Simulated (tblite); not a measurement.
```xyz
22
charge 0, multiplicity 1
C    -1.2146    0.6866    1.1386
C    -0.8835   -0.1232   -0.1162
C    -0.7049    0.8401   -1.2910
C    -2.0492   -1.0646   -0.4211
Si    0.7107   -1.1507    0.1568
C     2.1616   -0.0729    0.7731
N     2.4408    1.0009   -0.1750
H    -2.1490    1.2319    1.0045
H    -1.3251    0.0359    2.0042
H    -0.4280    1.4083    1.3447
H    -0.5195    0.2931   -2.2136
H    -1.6038    1.4416   -1.4298
H     0.1342    1.5075   -1.1112
H    -2.2268   -1.7445    0.4093
H    -1.8430   -1.6601   -1.3079
H    -2.9623   -0.4961   -0.5978
H     1.1071   -1.7846   -1.1106
H     0.4700   -2.1970    1.1619
H     3.0371   -0.7124    0.9645
H     1.9089    0.3935    1.7272
H     3.2080    1.5793    0.1552
H     2.7209    0.6066   -1.0667
```

Describe the molecule in this file.

It has 22 atoms: 5 carbon, 15 hydrogen, 1 nitrogen and 1 silicon (C5H15NSi). As SMILES it reads `CC(C)(C)[SiH2]CN`. It has no ring. Among its groups: primary amine, Si–H bond. The point group is C1. Coordination: 5 C tetrahedral; 1 Si tetrahedral; 1 N trigonal pyramidal.

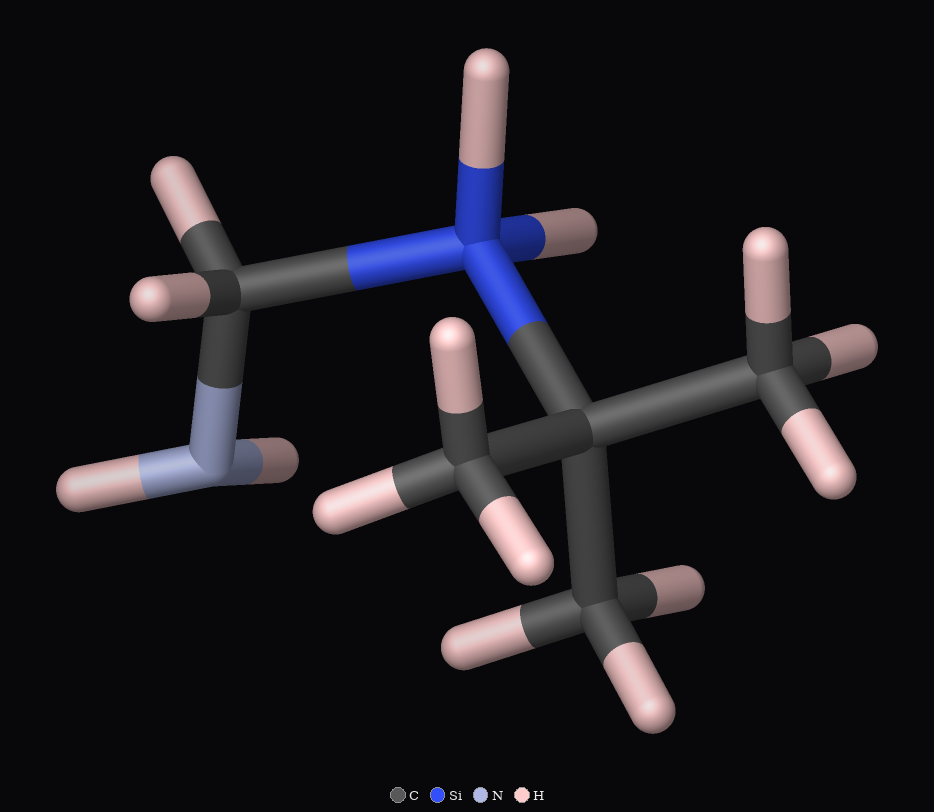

The picture comes from a calculation with tblite.

Time and hardware: the GFN2-xTB harmonic vibrations run behind this (22 atoms in its input) needed 1.5 s on one thread of Arm Neoverse N1, with a peak memory of 0.18 GiB. The host was shared with other jobs, which can slow a run.
